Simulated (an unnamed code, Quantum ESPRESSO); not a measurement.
# Tuning the work function of Rh(100), part 6 of 9

Which overlayers raise and which lower the work function of Rh(100), and does electronegativity predict it?

Quantum ESPRESSO 7.5; plane-wave DFT, PBEsol, GBRV ultrasoft pseudopotentials; geometry by the unnamed code with PAW datasets.

So far. Step 9 (Projections on atomic orbitals, Ag overlayer): The atomic orbitals miss 0.1 % of the occupied states; for empty states the projections can miss much more. Step 10 (Geometry from the unnamed code, Au overlayer): The relaxation lowers the energy by 11 meV an atom. Held were the atoms numbered 1, 2 and 3; the forces quoted are those on the free ones.

### 11. Ground state, Au overlayer

Level of this step: plane-wave DFT, PBEsol, GBRV ultrasoft pseudopotentials (Quantum ESPRESSO 7.5).

The input, Au.esm.in:

```
&control
  prefix = 'Au.esm'
  outdir = './out'
  pseudo_dir = './pseudo'
  calculation = 'scf'
  tprnfor = .true.
/
&system
  ibrav = 0
  nat = 6
  ntyp = 2
  ecutwfc = 40
  ecutrho = 200
  occupations = 'smearing'
  smearing = 'mv'
  degauss = 0.02
  assume_isolated = 'esm'
  esm_bc = 'bc1'
/
&electrons
  conv_thr = 1e-07
  mixing_beta = 0.4
  electron_maxstep = 120
  mixing_mode = 'local-TF'
/
ATOMIC_SPECIES
  Rh  102.9055  rh_pbesol_v1.4.uspp.F.UPF
  Au  196.9666  au_pbesol_v1.uspp.F.UPF
CELL_PARAMETERS angstrom
  2.68700576850000 0.00000000000000 0.00000000000000
  0.00000000000000 2.68700576850000 0.00000000000000
  0.00000000000000 0.00000000000000 26.60000000000000
ATOMIC_POSITIONS crystal
  Rh  0.000000000000 0.000000000000 -0.184337629046
  Rh  0.500000000000 0.500000000000 -0.112909057646
  Rh  0.000000000000 0.000000000000 -0.041480486246
  Rh  0.500000000000 0.500000000000 0.031960571372
  Rh  0.000000000000 0.000000000000 0.102343533512
  Au  0.500000000000 0.500000000000 0.184337629046
K_POINTS automatic
  10 10 1 0 0 0
```

Launch:

```sh
> OMP_NUM_THREADS=1 mpirun -n 4 pw.x -nk 4 -in Au.esm.in > Au.esm.out
```

Output:

```text
[banner, memory and clock lines left out]
Program PWSCF v.7.5 starts

          URL

     Message from routine setup:
     using ibrav=0 with symmetry is DISCOURAGED, use correct ibrav instead

     G-vector sticks info

     bravais-lattice index     =            0
     lattice parameter (alat)  =       5.0777  a.u.
     unit-cell volume          =    1296.0311 (a.u.)^3
     number of atoms/cell      =            6
     number of atomic types    =            2
     number of electrons       =        86.00
     number of Kohn-Sham states=           52
     kinetic-energy cutoff     =      40.0000  Ry
     charge density cutoff     =     200.0000  Ry
     scf convergence threshold =      1.0E-07
     mixing beta               =       0.4000
     number of iterations used =            8  local-TF  mixing
     Exchange-correlation= SLA  PW   PSX  PSC
                           (   1   4  10   8   0   0   0)

     Effective Screening Medium Method
     Boundary Conditions: Vacuum-Slab-Vacuum
     total charge in unit cell        =   0.0000
     grid points for fit at edges     =        4

     celldm(1)=   5.077705  celldm(2)=   0.000000  celldm(3)=   0.000000
     celldm(4)=   0.000000  celldm(5)=   0.000000  celldm(6)=   0.000000

     crystal axes: (cart. coord. in units of alat)
               a(1) = (   1.000000   0.000000   0.000000 )
               a(2) = (   0.000000   1.000000   0.000000 )
               a(3) = (   0.000000   0.000000   9.899495 )

     reciprocal axes: (cart. coord. in units 2 pi/alat)
               b(1) = (  1.000000  0.000000  0.000000 )
               b(2) = (  0.000000  1.000000  0.000000 )
               b(3) = (  0.000000  0.000000  0.101015 )

     PseudoPot. # 1 for Rh read from file:
     ./pseudo/rh_pbesol_v1.4.uspp.F.UPF
     Pseudo is Ultrasoft + core correction, Zval = 15.0
     Generated by new atomic code, or converted to UPF format
     Using radial grid of  969 points,  7 beta functions with:
                l(1) =   0
                l(2) =   0
                l(3) =   1
                l(4) =   1
                l(5) =   2
                l(6) =   2
                l(7) =   2
     Q(r) pseudized with  8 coefficients,  rinner =    1.200   1.200   1.200
                                                       1.200   1.200

     PseudoPot. # 2 for Au read from file:
     ./pseudo/au_pbesol_v1.uspp.F.UPF
     Pseudo is Ultrasoft + core correction, Zval = 11.0
     Generated by new atomic code, or converted to UPF format
     Using radial grid of  985 points,  7 beta functions with:
                l(1) =   0
                l(2) =   0
                l(3) =   1
                l(4) =   1
                l(5) =   2
                l(6) =   2
                l(7) =   3
     Q(r) pseudized with  6 coefficients,  rinner =    1.900   1.900   1.900
                                                       1.900   1.900   1.900
                                                       1.900

     atomic species   valence    mass     pseudopotential
     Rh               15.00   102.90550     Rh( 1.00)
     Au               11.00   196.96660     Au( 1.00)

      8 Sym. Ops. (no inversion) found

   Cartesian axes

     site n.     atom                  positions (alat units)
         1        Rh     tau(   1) = (   0.0000000   0.0000000  -1.8248494  )
         2        Rh     tau(   2) = (   0.5000000   0.5000000  -1.1177426  )
         3        Rh     tau(   3) = (   0.0000000   0.0000000  -0.4106359  )
         4        Rh     tau(   4) = (   0.5000000   0.5000000   0.3163935  )
         5        Rh     tau(   5) = (   0.0000000   0.0000000   1.0131493  )
         6        Au     tau(   6) = (   0.5000000   0.5000000   1.8248494  )

     number of k points=    21  Marzari-Vanderbilt smearing, width (Ry)=  0.0200
                       cart. coord. in units 2pi/alat
        k(    1) = (   0.0000000   0.0000000   0.0000000), wk =   0.0200000
        k(    2) = (   0.0000000   0.1000000   0.0000000), wk =   0.0800000
        k(    3) = (   0.0000000   0.2000000   0.0000000), wk =   0.0800000
        k(    4) = (   0.0000000   0.3000000   0.0000000), wk =   0.0800000
        k(    5) = (   0.0000000   0.4000000   0.0000000), wk =   0.0800000
        k(    6) = (   0.0000000  -0.5000000   0.0000000), wk =   0.0400000
        k(    7) = (   0.1000000   0.1000000   0.0000000), wk =   0.0800000
        k(    8) = (   0.1000000   0.2000000   0.0000000), wk =   0.1600000
        k(    9) = (   0.1000000   0.3000000   0.0000000), wk =   0.1600000
        k(   10) = (   0.1000000   0.4000000   0.0000000), wk =   0.1600000
        k(   11) = (   0.1000000  -0.5000000   0.0000000), wk =   0.0800000
        k(   12) = (   0.2000000   0.2000000   0.0000000), wk =   0.0800000
        k(   13) = (   0.2000000   0.3000000   0.0000000), wk =   0.1600000
        k(   14) = (   0.2000000   0.4000000   0.0000000), wk =   0.1600000
        k(   15) = (   0.2000000  -0.5000000   0.0000000), wk =   0.0800000
        k(   16) = (   0.3000000   0.3000000   0.0000000), wk =   0.0800000
        k(   17) = (   0.3000000   0.4000000   0.0000000), wk =   0.1600000
        k(   18) = (   0.3000000  -0.5000000   0.0000000), wk =   0.0800000
        k(   19) = (   0.4000000   0.4000000   0.0000000), wk =   0.0800000
        k(   20) = (   0.4000000  -0.5000000   0.0000000), wk =   0.0800000
        k(   21) = (  -0.5000000  -0.5000000   0.0000000), wk =   0.0200000

     Dense  grid:    62047 G-vectors     FFT dimensions: (  24,  24, 240)

     Smooth grid:    44311 G-vectors     FFT dimensions: (  24,  24, 216)

     Check: negative core charge=   -0.000003

     Initial potential from superposition of free atoms

     starting charge      83.4994, renormalised to      86.0000

     negative rho (up, down):  2.758E-01 0.000E+00
     Starting wfcs are   69 randomized atomic wfcs

     Self-consistent Calculation

     iteration #  1     ecut=    40.00 Ry     beta= 0.40
     Davidson diagonalization with overlap
     c_bands:  1 eigenvalues not converged
     c_bands:  3 eigenvalues not converged
     c_bands:  5 eigenvalues not converged
     ethr =  1.00E-02,  avg # of iterations = 20.1

     negative rho (up, down):  5.965E-01 0.000E+00

     total energy              =    -859.78996457 Ry
     estimated scf accuracy    <    1881.37782866 Ry

     iteration #  2     ecut=    40.00 Ry     beta= 0.40
     Davidson diagonalization with overlap
     c_bands:  2 eigenvalues not converged
     c_bands:  3 eigenvalues not converged
[...]
-7.8357  -7.5227  -7.4613  -7.2605  -7.1552  -6.7387  -6.5473  -6.2672
    -5.7465  -5.6454  -5.3709  -5.0740  -4.9190  -4.6508  -4.2195  -4.0906
    -3.0334  -1.3761  -0.1905  -0.1150

          k = 0.1000-0.5000 0.0000 (  5524 PWs)   bands (ev):

   -52.3153 -52.2657 -52.2234 -52.0500 -51.9179 -51.8326 -51.8265 -51.7778
   -51.7339 -51.6993 -51.5261 -51.5155 -51.4182 -51.1969 -51.1829 -11.1088
   -11.0346 -10.7880 -10.6689 -10.1356  -9.9720  -9.4975  -9.0290  -8.9590
    -8.9178  -8.8857  -8.7131  -8.6019  -8.5357  -8.1866  -8.0828  -7.9684
    -7.8170  -7.4775  -7.2580  -7.1740  -7.1391  -6.4544  -6.0447  -5.9795
    -5.7037  -5.5265  -5.1534  -5.0088  -4.7802  -3.4129  -3.0906  -2.6489
    -2.4266  -2.2741  -2.1349  -1.2074

          k = 0.2000 0.2000 0.0000 (  5511 PWs)   bands (ev):

   -52.1636 -52.1056 -52.0154 -52.0113 -51.9440 -51.9404 -51.7944 -51.7826
   -51.7457 -51.5386 -51.5200 -51.4887 -51.3058 -51.3036 -51.1887 -11.4452
   -10.9723 -10.2761 -10.1422 -10.1332  -9.8636  -9.7222  -9.4925  -9.3651
    -9.3443  -9.2116  -9.0628  -8.8377  -8.8213  -8.5723  -8.2359  -8.1340
    -7.8561  -7.5854  -7.4904  -7.3844  -7.1799  -7.1008  -6.8543  -6.6259
    -6.5688  -6.3819  -6.0735  -6.0132  -5.5495  -5.3291  -4.7489  -4.5914
    -3.5886  -2.1140  -0.5408   0.6832

          k = 0.2000 0.3000 0.0000 (  5542 PWs)   bands (ev):

   -52.1742 -52.1468 -52.0925 -52.0479 -51.9871 -51.9459 -51.8294 -51.8017
   -51.7698 -51.6203 -51.5274 -51.4952 -51.4126 -51.2974 -51.1840 -10.8630
   -10.5500 -10.1801  -9.9947  -9.9427  -9.7225  -9.6869  -9.5956  -9.2194
    -9.1777  -9.1606  -9.0014  -8.7525  -8.7237  -8.6293  -8.2754  -8.0627
    -8.0082  -7.6143  -7.3007  -7.2597  -7.0975  -6.9770  -6.7206  -6.4397
    -6.2189  -6.1454  -5.8376  -5.6941  -5.2859  -5.1606  -4.6862  -4.0919
    -2.7210  -1.0759   0.5628   1.7271

          k = 0.2000 0.4000 0.0000 (  5549 PWs)   bands (ev):

   -52.2503 -52.2112 -52.1774 -52.0384 -51.9763 -51.9294 -51.8386 -51.8172
   -51.8032 -51.6837 -51.5261 -51.4988 -51.4939 -51.2916 -51.1810 -10.6664
   -10.5215 -10.4208 -10.2752 -10.0259 -10.0144  -9.8329  -9.6698  -9.4160
    -9.2481  -9.1464  -9.0116  -8.6067  -8.4823  -8.1723  -8.1168  -7.8612
    -7.7165  -7.4440  -7.2794  -7.1790  -7.0542  -6.6464  -6.5188  -5.8694
    -5.7872  -5.5219  -5.0446  -4.9546  -4.8874  -4.4137  -3.9304  -2.9999
    -1.6697  -0.1638   0.4004   0.8135

          k = 0.2000-0.5000 0.0000 (  5566 PWs)   bands (ev):

   -52.2838 -52.2346 -52.2191 -52.0377 -51.9640 -51.9122 -51.8447 -51.8276
   -51.8157 -51.7049 -51.5260 -51.5234 -51.5000 -51.2894 -51.1801 -10.6580
   -10.5597 -10.5510 -10.4117 -10.2026 -10.0284  -9.8582  -9.6467  -9.4922
    -9.3161  -9.2096  -9.0250  -8.6224  -8.3885  -8.0500  -7.9628  -7.7805
    -7.7205  -7.4696  -7.2678  -7.1985  -6.9529  -6.5517  -6.0271  -5.8372
    -5.5915  -5.2658  -4.8387  -4.7936  -4.6551  -2.4177  -2.3508  -1.7480
    -1.6679  -1.1776  -1.1359  -0.4004

          k = 0.3000 0.3000 0.0000 (  5571 PWs)   bands (ev):

   -52.1484 -52.1396 -52.1280 -52.0711 -52.0539 -52.0111 -51.8785 -51.8394
   -51.7926 -51.6225 -51.6201 -51.5068 -51.4079 -51.4066 -51.1798 -10.7335
   -10.3697 -10.2196 -10.1810 -10.0393  -9.8681  -9.7834  -9.6436  -9.5147
    -9.4166  -9.2451  -9.0920  -8.6321  -8.5941  -8.4442  -8.2521  -8.1091
    -7.8104  -7.0948  -6.6922  -6.6334  -6.5835  -6.4395  -6.2645  -6.1406
    -6.0787  -5.8994  -5.8619  -5.5320  -5.2752  -4.6184  -4.5493  -3.1560
    -1.6311   0.0360   1.6060   2.6876

          k = 0.3000 0.4000 0.0000 (  5568 PWs)   bands (ev):

   -52.2203 -52.1910 -52.1814 -52.0799 -52.0323 -51.9883 -51.9050 -51.8593
   -51.8279 -51.6929 -51.6219 -51.5117 -51.4915 -51.4031 -51.1768 -10.8582
   -10.5922 -10.5430 -10.4770 -10.3704 -10.1715 -10.0829  -9.8831  -9.8352
    -9.7173  -9.2286  -9.1570  -8.7175  -8.2585  -8.0757  -7.8874  -7.5342
    -7.2848  -6.6235  -6.5148  -6.4023  -6.2590  -6.2051  -6.0523  -5.6619
    -5.5827  -5.1162  -5.0563  -4.9940  -4.6110  -4.2273  -3.2377  -1.8163
    -0.2864   0.9393   1.2432   1.7578

          k = 0.3000-0.5000 0.0000 (  5576 PWs)   bands (ev):

   -52.2536 -52.2162 -52.2151 -52.0785 -52.0126 -51.9680 -51.9114 -51.8606
   -51.8573 -51.7171 -51.6221 -51.5224 -51.5137 -51.4015 -51.1758 -10.9300
   -10.6834 -10.6815 -10.6079 -10.5032 -10.2772 -10.2111  -9.9898  -9.9695
    -9.8549  -9.2721  -9.2383  -8.6528  -8.0495  -8.0207  -7.7235  -7.1997
    -7.1662  -6.6756  -6.4994  -6.4038  -6.1951  -6.1146  -5.8588  -5.5161
    -5.1898  -4.9756  -4.7635  -4.6808  -4.5086  -1.9714  -1.6277  -1.0399
    -0.8664   0.2250   0.2592   1.1317

          k = 0.4000 0.4000 0.0000 (  5574 PWs)   bands (ev):

   -52.2390 -52.2328 -52.1708 -52.1447 -52.0391 -51.9605 -51.9556 -51.8844
   -51.8568 -51.7040 -51.6985 -51.5144 -51.4910 -51.4892 -51.1736 -11.2250
   -10.9770 -10.9178 -10.7644 -10.7282 -10.4311 -10.2903 -10.2337 -10.1744
    -9.6318  -9.5384  -9.4972  -8.5980  -8.3731  -7.6694  -7.0889  -7.0509
    -6.5813  -6.1723  -5.9947  -5.8369  -5.4367  -5.4326  -5.3527  -5.3464
    -5.0702  -4.9182  -4.8432  -4.6051  -4.3831  -3.4405  -2.0900  -0.4747
     0.4113   1.1862   1.6003   2.7200

          k = 0.4000-0.5000 0.0000 (  5588 PWs)   bands (ev):

   -52.2644 -52.2520 -52.1916 -52.1469 -52.0186 -51.9682 -51.9450 -51.8973
   -51.8770 -51.7295 -51.7046 -51.5224 -51.5153 -51.4896 -51.1724 -11.3700
   -11.1188 -11.0723 -10.8764 -10.8547 -10.5383 -10.4650 -10.3194 -10.3068
    -9.7265  -9.7000  -9.4827  -8.5424  -8.2857  -7.5663  -6.9042  -6.8904
    -6.1753  -6.1365  -5.9226  -5.5827  -5.3586  -5.2740  -5.1922  -5.1092
    -4.7231  -4.7002  -4.5833  -4.3847  -4.1486  -1.5513  -1.3639  -0.3518
    -0.1038   1.2558   1.4898   2.8492

          k =-0.5000-0.5000 0.0000 (  5536 PWs)   bands (ev):

   -52.2768 -52.2768 -52.1792 -52.1792 -51.9850 -51.9850 -51.9433 -51.9212
   -51.8856 -51.7348 -51.7348 -51.5224 -51.5224 -51.5158 -51.1711 -11.5350
   -11.2769 -11.2300 -10.9763 -10.9763 -10.6818 -10.6397 -10.4085 -10.4085
    -9.9070  -9.6149  -9.6149  -8.3627  -8.3627  -7.4792  -6.7077  -6.7077
    -6.1671  -5.8201  -5.4871  -5.4337  -5.1251  -5.1251  -5.0345  -4.9085
    -4.3357  -4.2882  -4.2616  -3.9699  -3.7455  -1.3859  -1.3859   0.2132
     0.2132   2.0742   2.0745   2.8496

     the Fermi energy is    -5.3057 ev

!    total energy              =    -970.39329980 Ry
     estimated scf accuracy    <          8.8E-09 Ry
     smearing contrib. (-TS)   =       0.00117317 Ry
     internal energy E=F+TS    =    -970.39447297 Ry

     The total energy is F=E-TS. E is the sum of the following terms:
     one-electron contribution =   25366.39704102 Ry
     hartree contribution      =  -12682.73255591 Ry
     xc contribution           =    -210.60490323 Ry
     ewald contribution        =  -13443.45405484 Ry

     convergence has been achieved in 104 iterations

     negative rho (up, down):  2.857E-01 0.000E+00

     Forces acting on atoms (cartesian axes, Ry/au):

     atom    1 type  1   force =     0.00000000    0.00000000    0.03302040
     atom    2 type  1   force =     0.00000000    0.00000000   -0.02430910
     atom    3 type  1   force =     0.00000000    0.00000000    0.00895490
     atom    4 type  1   force =     0.00000000    0.00000000    0.00347576
     atom    5 type  1   force =     0.00000000    0.00000000   -0.00573297
     atom    6 type  2   force =     0.00000000    0.00000000   -0.01545093

     Total force =     0.045223     Total SCF correction =     0.001011

     XML data file, charge density, pseudopotentials, collected wavefunctions

Note: The following floating-point exceptions are signalling: IEEE_DIVIDE_BY_ZERO IEEE_UNDERFLOW_FLAG
Note: The following floating-point exceptions are signalling: IEEE_DIVIDE_BY_ZERO IEEE_UNDERFLOW_FLAG
Note: The following floating-point exceptions are signalling: IEEE_DIVIDE_BY_ZERO IEEE_UNDERFLOW_FLAG
Note: The following floating-point exceptions are signalling: IEEE_DIVIDE_BY_ZERO IEEE_UNDERFLOW_FLAG
```

This step gave:

```
free energy                                                    : -13202.8734 eV
Fermi energy                                                   : -5.306 eV
vacuum line at the lower end of the cell, over the Fermi level : 5.220 eV
vacuum line at the upper end of the cell, over the Fermi level : 5.391 eV
```

The potential energy, planar mean oscillates, so the rows of the table below give means over windows of 1.94 Å about each position, cut where the curve ends. Its maxima inside the range that stand out by 2 % of the span (Å: eV): -4.0: -2.88, -2.1: -3.29, -0.1: -2.45, 1.8: -3.40, 3.8: -0.271, 4.9: -1.49. Its minima: -4.9: -15.6, -3.0: -15.9, -1.1: -15.9, 0.9: -15.9, 2.8: -15.7, 4.4: -2.36, 5.3: -2.20.

Electrostatic potential energy of an electron; zero at the Fermi level. Potential energy, planar mean against z; means over each step:

| z (Å) | potential energy, planar mean (eV) |
| --- | --- |
| -12.33 | 5.22 |
| -10.39 | 5.22 |
| -8.45 | 5.21 |
| -6.51 | 3.16 |
| -4.57 | -9.38 |
| -2.63 | -9.80 |
| -0.69 | -9.52 |
| 1.25 | -9.93 |
| 3.19 | -8.12 |
| 5.13 | -1.14 |
| 7.07 | 4.99 |
| 9.01 | 5.39 |
| 10.95 | 5.39 |
| 12.89 | 5.39 |

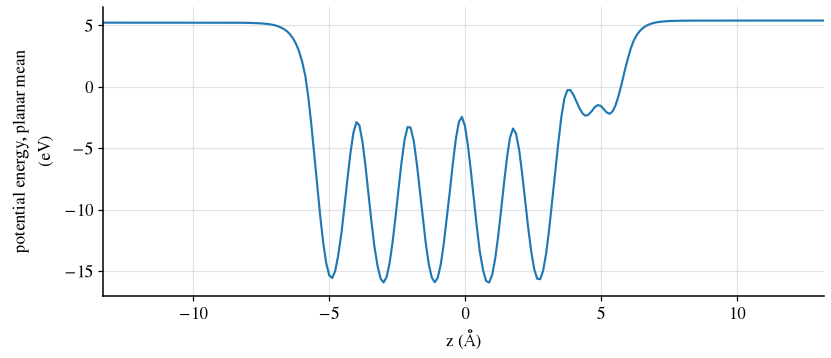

Potential energy, planar mean, plotted against z.

The covered face stands at 5.39 eV against 5.25 eV when clean.

Inside the slab this potential holds the local part of the pseudopotentials, which can be repulsive at the nuclei; only its value in the vacuum has a meaning of its own.

(Continued in part 7 of 9.)

[Logs are printed without paths, hosts, clocks, repeated set-up lines and the standing remarks that a program may print on its own settings, such as how far it seeks lower states.]

[Hosts, paths, dates, database ids (printed as entryN), source tags and the programs' standing remarks are cut or masked in the printed files.]

[Maps of the electrostatic potential energy from the unnamed code leave out the sawtooth potential of an applied field or a dipole correction, so their vacuum need not be flat; planar profiles and work functions include it.]
